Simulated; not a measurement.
# Al2H: the cost of one run

Method: DFT PBE, scalar-relativistic, plane waves, PAW.

## Step 1: The starting structure

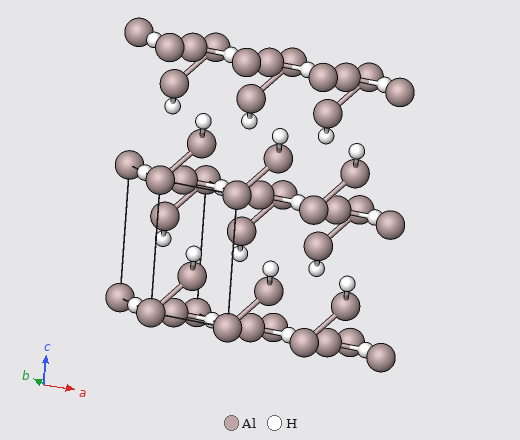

The starting structure, seen slightly off an axis (aluminium light grey, hydrogen white). 3×1×2 cells are drawn. Atoms on the faces are drawn again on the opposite ones.

As a file:

```
CELL_PARAMETERS angstrom
2.86347 0.00000 0.00000
-0.51755 5.02031 0.00000
-0.86281 -1.65392 4.90581
ATOMIC_POSITIONS crystal
Al 0.00000 0.00000 0.00000
Al 0.43062 0.82498 0.68100
Al 0.56938 0.17502 0.31900
Al 0.50000 0.50000 0.00000
H 0.50000 0.00000 0.50000
H 0.00000 0.50000 0.00000
```

The cell is invented: random cell by space group and Wyckoff sites (P-1, No. 2). Its size is a rough estimate.

## Step 2: Probe: one point on a coarse mesh

File input.yaml:

```yaml
crystal:
  lattice:
    - [2.86346756, 0.0, 0.0]
    - [-0.51755302, 5.02031413, 0.0]
    - [-0.86280841, -1.65392237, 4.90581267]
  atoms:
    - { symbol: Al, position: [0.0, 0.0, 0.0] }
    - { symbol: Al, position: [0.43061733, 0.82497862, 0.68099759] }
    - { symbol: Al, position: [0.56938267, 0.17502138, 0.31900241] }
    - { symbol: Al, position: [0.5, 0.5, 0.0] }
    - { symbol: H, position: [0.5, 0.0, 0.5] }
    - { symbol: H, position: [0.0, 0.5, 0.0] }
basis:
  ecutwfc: 420
kpoints:
  mp_grid: { grid: [6, 4, 4] }
hamiltonian:
  xc: pbe
scf:
  occupations: { method: gaussian, width: 0.1 }
  lower_state_search: "off"
output:
  forces: true
  stress: true
  eigenvalues: true
```

The run is started by

```
$ dft run input.yaml --threads 1 --pin off --max-ram 2560MiB --backend cpu --events-out ev --progress --plain --runs-dir out
```

Q: Estimate wall time and peak memory on 1 thread of Arm Neoverse V2, shared host.

About 2.5 s, with a peak of 0.31 GiB.
